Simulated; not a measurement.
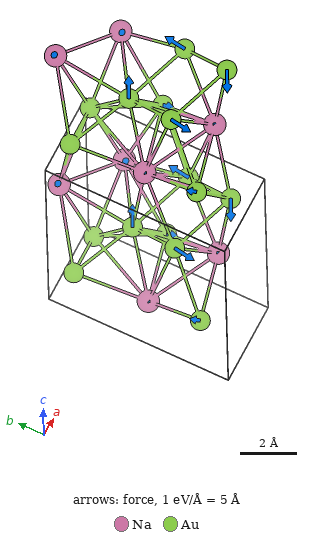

Starting geometry of an amorphous cell of composition NaAu$_{2}$ (coarse preliminary run) with the computed forces as blue arrows. A ball-and-stick model of the cell of the calculation, repeated 1 × 1 × 2 with one cell outlined, seen from a free direction.

Case: atoms packed at random at 1.16 times the crystal's volume, relaxed further on a centred mesh.

All numbers below come from DFT PBEsol, scalar-relativistic, plane waves, PAW.

Input
```yaml
crystal:
  lattice:
    - [5.5027098054, 1.0732610697, -0.3557236759]
    - [1.0915496038, 7.8367038511, 0.2149897306]
    - [-0.2377873824, 0.3854133284, 5.63363035]
  atoms:
    - { symbol: Na, position: [0.383157837, 0.5291307415, 0.0641111174] }
    - { symbol: Na, position: [0.7471184496, 0.2118367795, 0.43274048] }
    - { symbol: Na, position: [0.2589434423, 0.9840140029, 0.7546573931] }
    - { symbol: Na, position: [0.8714473045, 0.7567665684, 0.7426940559] }
    - { symbol: Au, position: [0.913261989, 0.5416509011, 0.2813976604] }
    - { symbol: Au, position: [0.6763715576, 0.1175474906, 0.9559683291] }
    - { symbol: Au, position: [0.2171773614, 0.1992429606, 0.2156318082] }
    - { symbol: Au, position: [0.2829145458, 0.3481144799, 0.647506337] }
    - { symbol: Au, position: [0.4540141005, 0.6233105922, 0.5411444956] }
    - { symbol: Au, position: [0.5651805152, 0.8704283358, 0.2485683489] }
    - { symbol: Au, position: [0.0651928085, 0.870416842, 0.2485198838] }
    - { symbol: Au, position: [0.847504655, 0.3927067072, 0.8496065588] }
  symmetry: { detect: false }
basis:
  ecutwfc: 420
kpoints:
  mp_grid: { grid: [4, 3, 4] }
hamiltonian:
  xc: pbesol
scf:
  occupations: { method: gaussian, width: 0.1 }
  lower_state_search: "off"
output:
  forces: true
  stress: true
  eigenvalues: true
relax:
  adjacent_minimum: "off"
  f_tol: 0.04
  max_steps: 25
  cell: { stress_tol: 0.3 }
```

Launched with:
```bash
dft run input.yaml --threads 2 --pin off --max-ram 4096MiB --backend cpu --events-out ev --progress --plain --runs-dir out
```

Q: What follows when this structure is relaxed?

A: It isn't relaxed: the largest force vector, on Au atoms, is 0.19 eV/Å. The final displacements follow the starting forces only in part (cosine between the two patterns 0.32). The largest moves relative to the cell, 0.10 Å, are those of Au5 and Au7. Au5 goes roughly along +c. Largest moves by element: Au 0.10 Å, Na 0.07 Å. The volume changes by −1.0 %, with a 5.618 → 5.503 Å (−2.0 %), b 7.915 → 8.129 Å (+2.7 %), c 5.652 → 5.485 Å (−2.9 %), α 84.9° → 85.7°, β 95.2° → 94.5°, γ 71.2° → 73.0°. Near-neighbour distances that change, for instance: Na3–Au12 3.436 → 3.628 Å, Na1–Au6 3.283 → 3.458 Å, Na3–Au10 3.508 → 3.346 Å, Au5–Au7 2.776 → 2.936 Å. Over 3 accepted moves (4 points after the start) the energy falls by 8.7 meV per atom. Largest force component: 0.15 eV/Å at the start, 0.013 eV/Å at the end. Pressure: 0.64 GPa at the start and 0.01 GPa at the end. The SCF was repeated once at an unchanged geometry on a basis and grid sized afresh for the cell, which shifted the energy by less than 0.05 meV per atom at most.

Limits of the set-up: the periodic images lie only 5.6 Å apart, so the values are limited by the cell's size.

The PBEsol cell relaxation behind this (12 atoms in its input) took 81 s (wall time) on 2 threads of Intel Xeon 6975P-C (Granite Rapids), with a peak memory of 0.91 GiB. The host was shared with other jobs. The program was a development build.
